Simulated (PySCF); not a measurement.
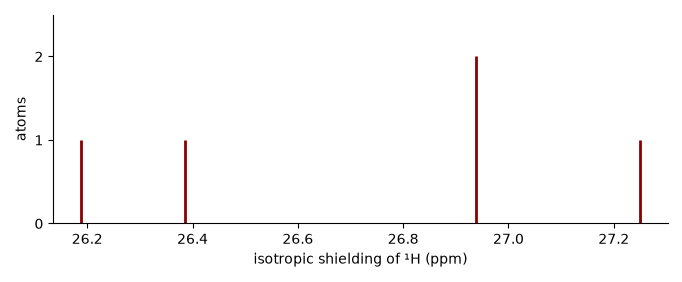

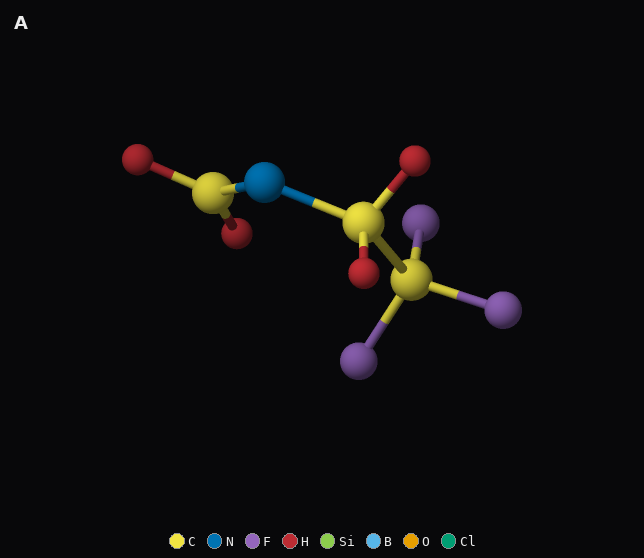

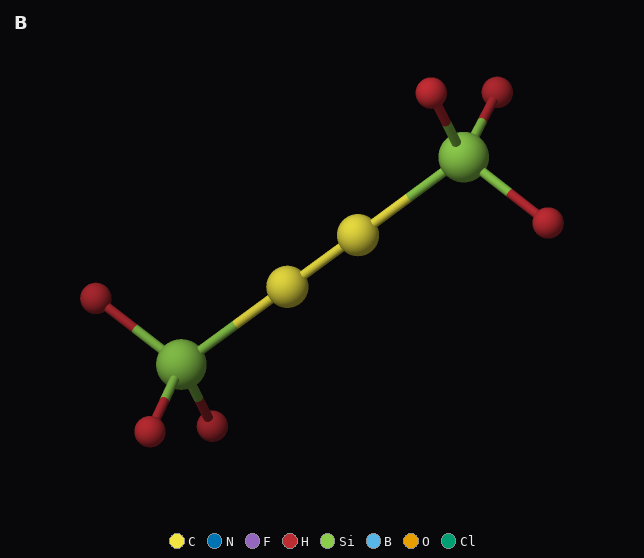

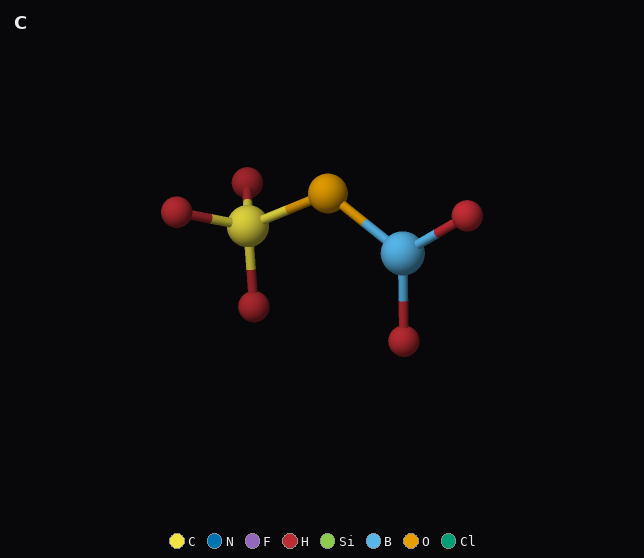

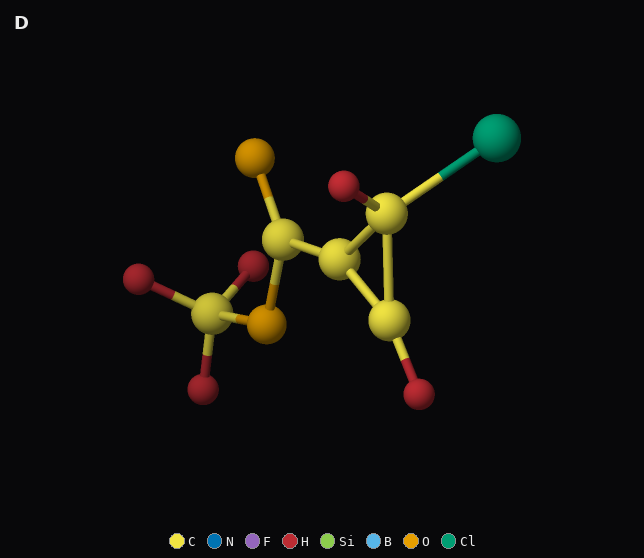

The sticks are computed shieldings of one of the molecules, for one fixed geometry (PBE0-D3(BJ)/def2-SVP) with near-equal lines merged to their mean. Low shielding means a high chemical shift. Method: GIAO PBE0/pcSseg-1 NMR shielding, non-relativistic, IEF-PCM dichloromethane (PySCF 2.14.0).

Question: Which molecule gives this pattern?

Answer: C, `BOC`. Its 5 H atoms give lines at 26.19, 26.39, 26.94 (2 atoms), 27.25 ppm.

Cost: 4 timed runs behind this (PBE0/pcSseg-1 NMR shielding; inputs of 8 to 13 atoms) took 2.3 to 22 s of wall time each, on one thread of Intel Xeon Platinum 8259CL or Intel Xeon Platinum 8488C. The hosts were shared with other jobs, which can slow a run.
